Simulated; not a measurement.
**C$_{4}$H$_{4}$HfO$_{2}$: density, localisation and related maps**

Input file:

```
crystal:
  periodic: [false, false, false]
  atoms:
    - {symbol: C, position_ang: [0.912302, -2.792198, 1.317853]}
    - {symbol: C, position_ang: [0.734265, -1.643226, 0.927225]}
    - {symbol: C, position_ang: [-1.064404, 0.350233, -1.463439]}
    - {symbol: C, position_ang: [-1.878733, 0.295790, -2.379040]}
    - {symbol: Hf, position_ang: [0.387247, 0.398563, 0.187764]}
    - {symbol: O, position_ang: [-0.349352, 1.439953, 1.607507]}
    - {symbol: O, position_ang: [2.038274, 1.087584, -0.477162]}
    - {symbol: H, position_ang: [1.065772, -3.802392, 1.657771]}
    - {symbol: H, position_ang: [-0.585988, 2.057781, 2.296624]}
    - {symbol: H, position_ang: [2.845482, 1.549635, -0.695141]}
    - {symbol: H, position_ang: [-2.593915, 0.243639, -3.182397]}
basis:
  gaussian:
    orbitals: def2-SVPD
hamiltonian:
  xc: {name: PBE0}
output: {forces: true, orbitals: {seedname: orbitals}}
```

Run with:

```sh
dft run input.yaml --threads 2 --pin off --max-ram 6090MiB --events-out events.jsonl --progress --plain --runs-dir runs
```

Geometry: PBE0-D4/def2-SVP; core potentials replace the inner electrons of Hf.

Computed with isolated molecule in a Gaussian basis; Kohn-Sham density functional theory, functional PBE0.

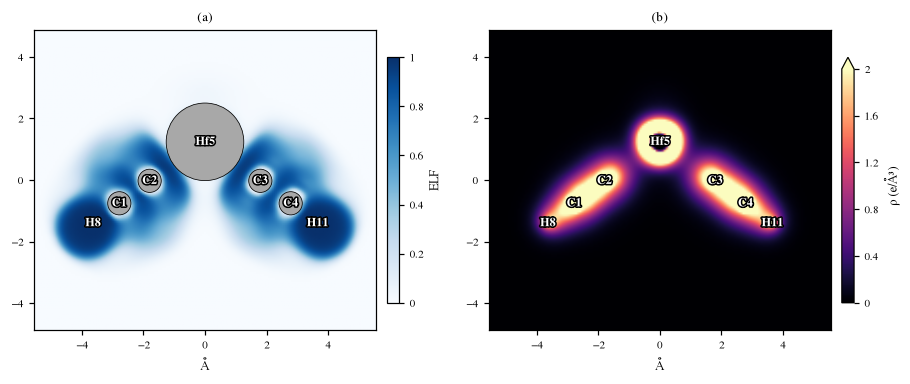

Figure 1. (a) ELF; (b) electron density on the plane of atoms C2, Hf5 and C3. Grey discs cover the atomic cores in the ELF map.

### Interpret the plot.

The plane passes through C, Hf and H nuclei. C–C (1.23 Å): ρ is about 2.7 e/Å³ halfway; the ELF peaks at about 0.85 between the atoms (a multiple bond). C–Hf (2.20 Å): ρ is about 0.64 e/Å³ halfway; the ELF peaks at about 0.95 in the valence shell of C, 0.7 Å from its nucleus, and is about 0.35 at the midpoint. C–H (1.08 Å): ρ at the midpoint is about 2 e/Å³; the ELF climbs to about 1 towards the hydrogen, as it does in any bond to H: a covalent bond by its length.

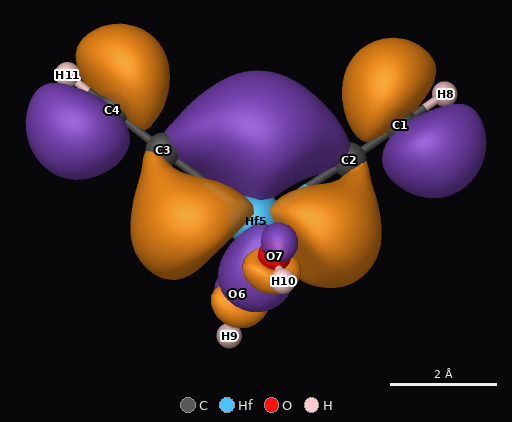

Figure 2. The LUMO at ±0.06 Å⁻³ᐟ² (orange and purple are the two phases), seen at a tilt.

### What is the character of this orbital?

By Hirshfeld shares it lies mainly on Hf5 (about 50 %), C1 (about 10 %), C4 (about 10 %), C2 (about 10 %) and C3 (about 10 %). Its energy is −1.58 eV.

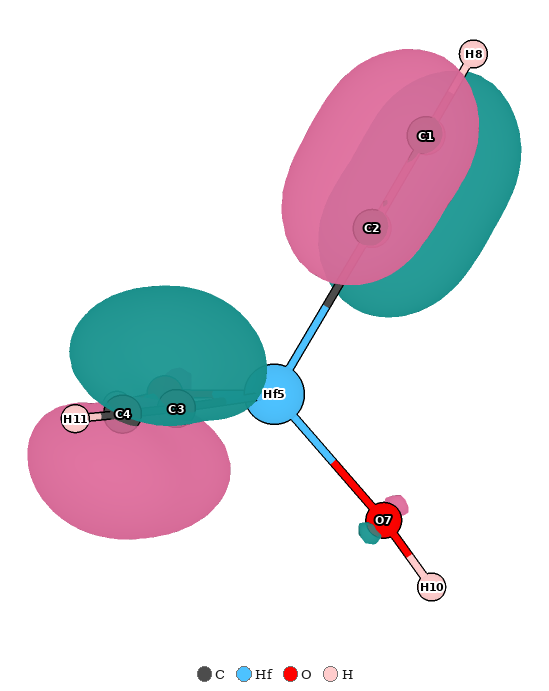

Figure 3. One frontier orbital at ±0.1 Å⁻³ᐟ² (teal and pink are the two phases), seen at an oblique angle.

### Which orbital is it: HOMO or LUMO?

The HOMO, at −7.81 eV. It lies mainly on C1 (about 25 %), C4 (about 25 %), C2 (about 20 %) and C3 (about 20 %).

Timing: the run behind this (11 atoms in its input) took 7.8 s of wall time on 2 threads of Arm Neoverse V2. The host was shared, and the program was a development build.
